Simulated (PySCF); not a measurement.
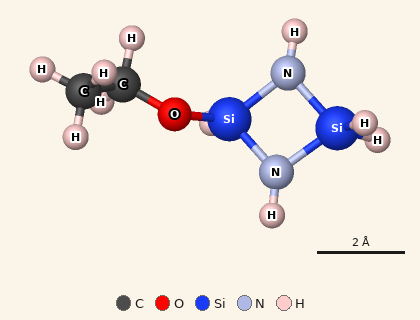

*The structure as given in the input (ball-and-stick view, seen at a tilt).*

Bond lengths as drawn: C–C 1.52 Å, C–H 1.09 to 1.10 Å, C–O 1.40 Å, H–N 1.00 Å, H–Si 1.46 Å, N–Si 1.73 to 1.74 Å and O–Si 1.61 Å.

NMR shielding calculation of C$_{2}$H$_{10}$N$_{2}$OSi$_{2}$

C$_{2}$H$_{10}$N$_{2}$OSi$_{2}$, SMILES CCO[SiH]1N[SiH2]N1, computed with GIAO PBE/STO-3G NMR shielding, non-relativistic, IEF-PCM chloroform (PySCF 2.14.0).

The geometry comes from this level: GFN2-xTB. It belongs to a series of runs on one base structure; here: solvent chloroform; PBE/STO-3G; aux def2-universal-jkfit. Figures and captions count atoms from 1; the log counts them from 0 in places.

Input
```
{"job": {"kind": "nmr", "xc": "PBE", "basis": "STO-3G", "solvent": "chloroform", "pop": true, "scf": {"aux": "def2-universal-jkfit"}}, "charge": 0, "multiplicity": 1}
C     -3.013875    -0.331091     0.555029
C     -1.892124     0.572488     0.067013
O     -0.724006    -0.176149    -0.093976
Si     0.719464     0.340394    -0.577031
N      1.737267    -1.013495    -0.927686
Si     3.039611    -0.523771     0.104400
N      1.918364     0.696814     0.628841
H     -3.163542    -1.144701    -0.149376
H     -3.935900     0.236322     0.649091
H     -2.752771    -0.754530     1.520916
H     -2.162235     1.030639    -0.893043
H     -1.717314     1.381580     0.786339
H      0.623030     1.369534    -1.612044
H      1.694075    -1.688233    -1.665725
H      4.186076     0.008700    -0.627384
H      3.380481    -1.488765     1.141236
H      2.056401     1.496293     1.217635
```

The first line tells a small driver script what to run in PySCF; the rest is the geometry in Å.

Launched with:
```bash
OMP_NUM_THREADS=1 python <driver script> task.json out
```

What the program printed
```
final grid: 133184 points
cycle   1  E = -834.8877381611  dE =  1.014e+00  |g| = 9.521e-01  |ddm| = 5.187e+00
cycle   2  E = -834.4927266344  dE =  3.950e-01  |g| = 1.503e+00  |ddm| = 3.610e+00
cycle   3  E = -835.1873054467  dE = -6.946e-01  |g| = 1.092e-01  |ddm| = 2.370e+00
cycle   4  E = -835.1897234416  dE = -2.418e-03  |g| = 7.566e-02  |ddm| = 3.010e-01
cycle   5  E = -835.1914617481  dE = -1.738e-03  |g| = 1.098e-02  |ddm| = 1.228e-01
cycle   6  E = -835.1915082770  dE = -4.653e-05  |g| = 2.201e-03  |ddm| = 2.214e-02
cycle   7  E = -835.1915098878  dE = -1.611e-06  |g| = 5.599e-04  |ddm| = 4.005e-03
cycle   8  E = -835.1915099840  dE = -9.629e-08  |g| = 1.529e-04  |ddm| = 9.617e-04
cycle   9  E = -835.1915099906  dE = -6.569e-09  |g| = 5.012e-05  |ddm| = 2.742e-04
cycle  10  E = -835.1915099914  dE = -8.199e-10  |g| = 4.997e-06  |ddm| = 8.478e-05
converged SCF energy = -835.1915099914

GIAO shielding tensors (ppm)
atom      isotropic    diamagn.    paramagn.     s11        s22        s33       span
  0 C      213.253     244.152     -30.898    205.981    207.431    226.348     20.368
  1 C      177.902     247.193     -69.291    148.573    167.959    217.174     68.601
  2 O      381.983     385.147      -3.164    286.086    404.973    454.890    168.804
  3 Si     515.759     870.293    -354.534    436.292    548.221    562.765    126.473
  4 N      349.036     321.819      27.218    281.033    366.195    399.880    118.846
  5 Si     520.313     869.995    -349.683    427.282    527.281    606.375    179.093
  6 N      344.707     321.269      23.438    279.254    357.874    396.994    117.739
  7 H       31.816      30.078       1.738     26.616     29.870     38.962     12.346
  8 H       32.036      28.303       3.733     27.014     28.588     40.507     13.492
  9 H       31.731      30.475       1.256     26.546     29.914     38.733     12.187
 10 H       30.847      32.064      -1.218     25.572     30.391     36.578     11.007
 11 H       30.900      32.818      -1.918     25.048     30.870     36.781     11.733
 12 H       29.821      33.872      -4.051     25.016     27.247     37.199     12.183
 13 H       35.177      33.070       2.107     24.755     30.280     50.495     25.739
 14 H       30.127      30.604      -0.477     26.346     26.778     37.259     10.913
 15 H       29.886      31.517      -1.631     25.981     26.042     37.636     11.655
 16 H       35.160      33.180       1.980     24.994     30.530     49.956     24.962
```

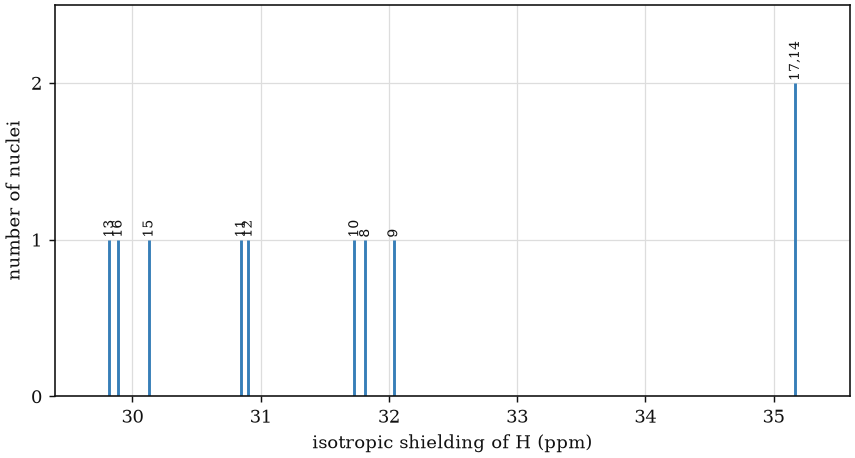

*Isotropic shieldings of the hydrogen nuclei in this fixed geometry, labelled by atom number; shielding grows to the right, so chemical shift grows to the left.*

The least shielded is H13 (29.8 ppm), the most shielded H14 (35.2 ppm).

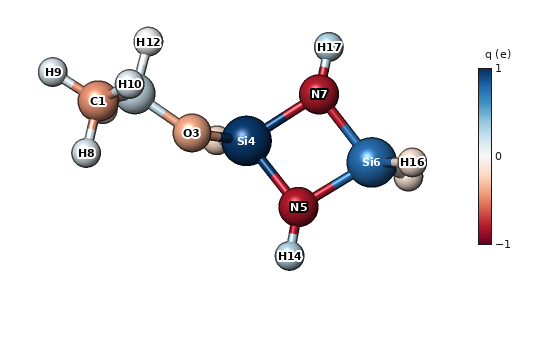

*ESP-fitted charges, as the colour of each atom (ball-and-stick view, seen at a tilt; atoms are numbered from 1 in the order of the input).*

By element: C −0.44 to +0.22, O −0.38, Si +0.76 to +0.96, N −0.80 to −0.78 and H −0.18 to +0.29 e.

Results in brief

| quantity | value |
| --- | --- |
| outcome | converged |
| total energy | −835.191510 hartree |
| HOMO | −0.99 eV |
| LUMO | 5.17 eV |
| dipole moment | 1.21 D |
| isotropic shielding, C | 177.9 to 213.3 ppm |
| isotropic shielding, O | 382.0 ppm |
| isotropic shielding, Si | 515.8 to 520.3 ppm |
| isotropic shielding, N | 344.7 to 349.0 ppm |
| isotropic shielding, H | 29.8 to 35.2 ppm |
| hardware | 1 CPU thread, shared host |
| wall time | 8.7 s |
| peak memory | 0.62 GiB |

Settings chosen away from the usual ones: solvent chloroform; PBE/STO-3G; aux def2-universal-jkfit.

Hardware used: one thread of Intel Xeon at 2.7 GHz. The machine was shared with other jobs.
